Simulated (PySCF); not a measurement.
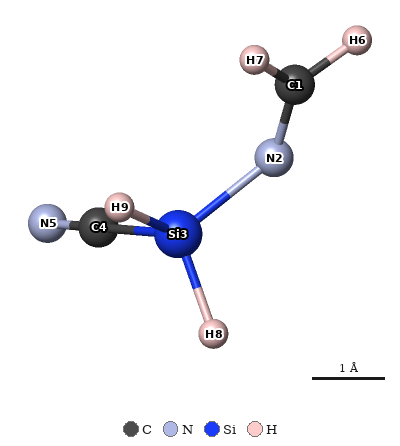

**Figure 1.** The structure (ball-and-stick view, seen at a tilt; atoms are numbered from 1 in the order of the input). Bond lengths as drawn: C–H 1.11 Å, C–N 1.16 to 1.26 Å, C–Si 1.86 Å, H–Si 1.48 to 1.50 Å and N–Si 1.75 Å.

# What a change does: NMR shielding calculation on C$_{2}$H$_{4}$N$_{2}$Si

System: C$_{2}$H$_{4}$N$_{2}$Si.
Method of run 1: GIAO PBE0/6-31G* NMR shielding, non-relativistic, gas phase (PySCF 2.14.0).

The geometry comes from this level: PBE0-D3(BJ)/def2-SVP. Text and figures count atoms from 1; the logs count them from 0 in places.

## Input, run 1
```
{"job": {"kind": "nmr", "xc": "PBE0", "basis": "6-31G*", "pop": true}, "charge": 0, "multiplicity": 1}
C     -1.847408    -0.214502    -0.408963
N     -0.663304     0.035196    -0.769654
Si     0.531843     0.855106     0.202311
C      1.917333    -0.354446     0.475425
N      2.783055    -1.101695     0.666276
H     -2.537540    -0.740453    -1.093892
H     -2.278843     0.058146     0.578471
H      1.087020     2.002752    -0.556961
H      0.049645     1.276171     1.553948
```

The first line tells a small driver script what to run in PySCF; the rest is the geometry in Å.

Launched with:
```bash
OMP_NUM_THREADS=1 python <driver script> task.json out
```

Hardware: 1 CPU thread, shared host.

## Output (run 1)
```
coarse grid: 8400 points
cycle   1  E = -477.2121587128  dE =  4.097e-01  |g| = 4.571e-01  |ddm| = 3.030e+00
cycle   2  E = -477.0660701015  dE =  1.461e-01  |g| = 9.213e-01  |ddm| = 1.116e+00
cycle   3  E = -477.2638605710  dE = -1.978e-01  |g| = 1.094e-01  |ddm| = 7.009e-01
cycle   4  E = -477.2656771974  dE = -1.817e-03  |g| = 6.722e-02  |ddm| = 1.217e-01
cycle   5  E = -477.2666061675  dE = -9.290e-04  |g| = 1.866e-02  |ddm| = 5.322e-02
cycle   6  E = -477.2666941649  dE = -8.800e-05  |g| = 2.068e-03  |ddm| = 1.723e-02
cycle   7  E = -477.2666952663  dE = -1.101e-06  |g| = 7.196e-04  |ddm| = 2.711e-03
final grid: 77816 points
cycle   8  E = -477.2174786711  dE = -1.254e-05  |g| = 5.579e-03  |ddm| = 1.362e-02
cycle   9  E = -477.2174738924  dE =  4.779e-06  |g| = 7.305e-03  |ddm| = 1.227e-02
cycle  10  E = -477.2174861312  dE = -1.224e-05  |g| = 1.931e-03  |ddm| = 7.111e-03
cycle  11  E = -477.2174869689  dE = -8.377e-07  |g| = 3.267e-04  |ddm| = 1.310e-03
cycle  12  E = -477.2174869868  dE = -1.791e-08  |g| = 1.742e-04  |ddm| = 3.390e-04
cycle  13  E = -477.2174869934  dE = -6.605e-09  |g| = 3.073e-05  |ddm| = 1.368e-04
cycle  14  E = -477.2174869937  dE = -2.681e-10  |g| = 6.727e-06  |ddm| = 3.568e-05
converged SCF energy = -477.2174869937

GIAO shielding tensors (ppm)
atom      isotropic    diamagn.    paramagn.     s11        s22        s33       span
  0 C       26.561     255.364    -228.803    -59.716      3.253    136.144    195.859
  1 N      -89.809     322.697    -412.506   -444.615   -115.182    290.371    734.986
  2 Si     453.398     882.928    -429.530    382.131    473.309    504.754    122.623
  3 C       83.317     259.190    -175.873    -19.742    -17.055    286.749    306.491
  4 N      -63.476     335.824    -399.300   -246.086   -239.812    295.469    541.555
  5 H       23.395      28.086      -4.691     22.785     23.333     24.066      1.281
  6 H       23.431      29.721      -6.290     21.547     22.855     25.889      4.342
  7 H       26.628      28.238      -1.610     24.488     24.891     30.507      6.020
  8 H       26.943      29.230      -2.287     24.384     25.507     30.938      6.554
```

For run 2 the input was changed thus:
```diff
-"basis": "6-31G*"
+"basis": "6-311+G(2d,p)"
```

How does run 2 compare with run 1?

The total energy of run 2 is 55.3 kcal/mol lower, which measures the change of settings and not a stability. The HOMO goes from −7.65 to −7.88 eV. The LUMO goes from −1.33 to −1.75 eV. The dipole moment goes from 4.43 to 4.65 D. Of all shieldings, the largest change is that of Si3, by −53.9 ppm. Diffuse functions give room to the loosely bound empty orbitals, which lowers the LUMO. The number of SCF iterations is the same. The basis functions go from 82 to 167.

## Output (run 2)
```
coarse grid: 8400 points
cycle   1  E = -477.2559820248  dE =  3.872e-01  |g| = 4.746e-01  |ddm| = 2.593e+00
cycle   2  E = -477.1034669822  dE =  1.525e-01  |g| = 9.525e-01  |ddm| = 9.960e-01
cycle   3  E = -477.3063068681  dE = -2.028e-01  |g| = 1.225e-01  |ddm| = 6.541e-01
cycle   4  E = -477.3081168552  dE = -1.810e-03  |g| = 7.770e-02  |ddm| = 1.154e-01
cycle   5  E = -477.3093039989  dE = -1.187e-03  |g| = 2.260e-02  |ddm| = 5.448e-02
cycle   6  E = -477.3094185084  dE = -1.145e-04  |g| = 2.560e-03  |ddm| = 1.689e-02
cycle   7  E = -477.3094200699  dE = -1.561e-06  |g| = 9.289e-04  |ddm| = 2.749e-03
final grid: 77816 points
cycle   8  E = -477.3056077071  dE = -2.108e-05  |g| = 5.610e-03  |ddm| = 2.981e-02
cycle   9  E = -477.3056021391  dE =  5.568e-06  |g| = 7.487e-03  |ddm| = 9.746e-03
cycle  10  E = -477.3056140206  dE = -1.188e-05  |g| = 2.095e-03  |ddm| = 5.931e-03
cycle  11  E = -477.3056149581  dE = -9.375e-07  |g| = 3.558e-04  |ddm| = 1.207e-03
cycle  12  E = -477.3056149755  dE = -1.741e-08  |g| = 2.206e-04  |ddm| = 3.368e-04
cycle  13  E = -477.3056149857  dE = -1.020e-08  |g| = 3.748e-05  |ddm| = 1.516e-04
cycle  14  E = -477.3056149861  dE = -3.619e-10  |g| = 8.532e-06  |ddm| = 3.716e-05
converged SCF energy = -477.3056149861

GIAO shielding tensors (ppm)
atom      isotropic    diamagn.    paramagn.     s11        s22        s33       span
  0 C        6.376     255.602    -249.226    -89.268    -18.291    126.686    215.955
  1 N     -128.663     311.204    -439.867   -505.477   -159.604    279.093    784.570
  2 Si     399.473     877.366    -477.893    330.171    414.559    453.688    123.518
  3 C       63.712     265.295    -201.583    -49.272    -46.563    286.970    336.242
  4 N      -92.830     321.522    -414.352   -288.976   -282.301    292.786    581.762
  5 H       22.655      29.404      -6.748     21.926     22.396     23.645      1.719
  6 H       22.597      30.491      -7.894     20.509     22.296     24.985      4.475
  7 H       26.098      27.533      -1.436     23.975     24.499     29.820      5.845
  8 H       26.340      28.291      -1.951     23.779     24.989     30.252      6.473
```

## The two runs side by side

| quantity | run 1 | run 2 |
| --- | --- | --- |
| outcome | converged | converged |
| total energy (hartree) | −477.217487 | −477.305615 |
| HOMO (eV) | −7.65 | −7.88 |
| LUMO (eV) | −1.33 | −1.75 |
| dipole moment (D) | 4.43 | 4.65 |
| shielding of C1 (ppm) | 26.6 | 6.4 |
| shielding of N2 (ppm) | −89.8 | −128.7 |
| shielding of Si3 (ppm) | 453.4 | 399.5 |
| shielding of C4 (ppm) | 83.3 | 63.7 |
| shielding of N5 (ppm) | −63.5 | −92.8 |
| shielding of H6 (ppm) | 23.4 | 22.7 |
| shielding of H7 (ppm) | 23.4 | 22.6 |
| SCF iterations | 14 | 14 |
| basis functions | 82 | 167 |
| wall time (shared host) | 4.4 s | 9.6 s |

Hardware for the timed runs behind this: one thread of Arm Neoverse V2. The machines were shared with other jobs.
